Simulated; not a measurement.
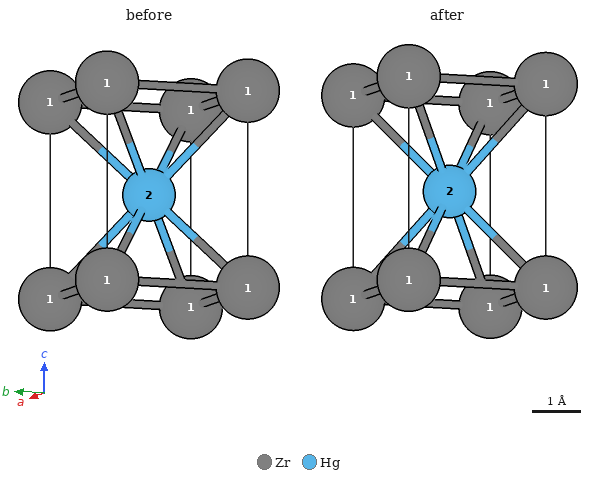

The structure of crystalline ZrHg (built on the CuAu type) before (left) and after (right) a relaxation, at one scale.

Style: ball-and-stick. Shown: the cell of the calculation, from a free direction.

These are results of DFT PBEsol, scalar-relativistic, plane waves, PAW, not measurements.

The input:
```yaml
crystal:
  lattice:
    - [3.1689407577, 0.0, 0.0]
    - [0.0, 3.1689407577, 0.0]
    - [0.0, 0.0, 4.1535759217]
  atoms:
    - { symbol: Zr, position: [0.0, 0.0, 0.0] }
    - { symbol: Hg, position: [0.5, 0.5, 0.5] }
basis:
  ecutwfc: 420
  ecutrho_ratio: 4
kpoints:
  mp_grid: { grid: [10, 10, 8] }
hamiltonian:
  xc: pbesol
scf:
  occupations: { method: gaussian, width: 0.05 }
output:
  forces: true
  stress: true
  eigenvalues: true
relax:
  f_tol: 0.01
  max_steps: 60
  cell: { stress_tol: 0.15 }
```

Describe what moved and what it gained.

Answer. No atom moves by more than 0.005 Å relative to the cell. The volume changes by −1.9 %, with a = b 3.169 → 3.087 Å (−2.6 %), c 4.154 → 4.293 Å (+3.3 %). Near-neighbour distances that change, for instance: Zr1–Zr1 3.169 → 3.087 Å, Hg2–Hg2 3.169 → 3.087 Å, Zr1–Hg2 3.055 → 3.061 Å. The space group stays P4/mmm (No. 123). Over 6 accepted moves (8 points after the start) the energy falls by 4.6 meV per atom. All forces vanish by symmetry, so only the cell relaxes. The pressure goes from −1.65 to −0.03 GPa. The line search rejected the trial step at point 1 of the run. At 1 point the geometry stayed and the basis and grid were re-selected for the new cell (energy shift of 0.1 meV per atom at most each time).

Time and hardware: the PBEsol cell relaxation behind this (2 atoms in its input) took 16 s on 4 threads (processor not recorded). The program was a development build.
